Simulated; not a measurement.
# La on Al(100): the work function

The potential energy of an electron, averaged over planes parallel to the surface, for a clean slab of Al(100) and one with La on its upper face (PBE). Zero is each slab's Fermi level.

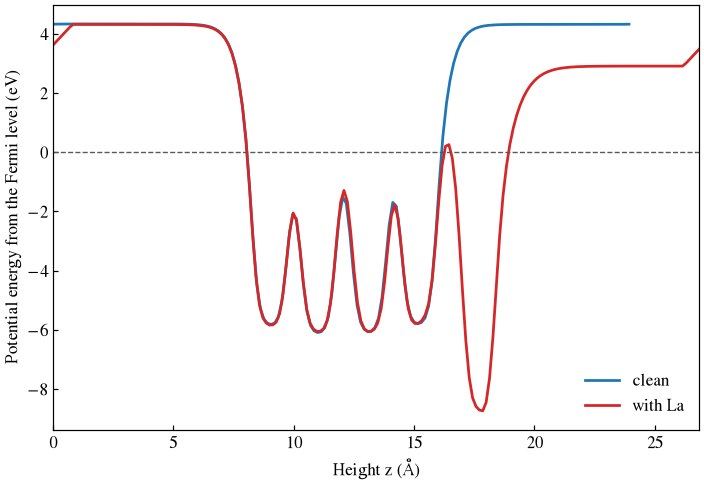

There is one La atom to 16.4 Å² of surface. La lowers the work function of the covered face from 4.32 to 2.91 eV; the bare lower face of the same slab stays at 4.31 eV. A drop means that the layer carries a dipole with its positive end outwards, of 0.13 e Å for each adsorbate. The slopes at the cell's edges are the counter-step of the dipole correction.

Values given without a source come from calculations.

Measured cost of the runs behind these results (PBE, cutoff 420 eV), all on 4 threads of Arm Neoverse N1, shared host:

| run | formula | atoms | k-mesh | wall time |
| --- | --- | --- | --- | --- |
| relaxation of atoms | Al | 4 | 10×10×1 | 10 s |
| relaxation of atoms and DOS | LaAl8 | 18 | 5×5×1 | 2.9 min |
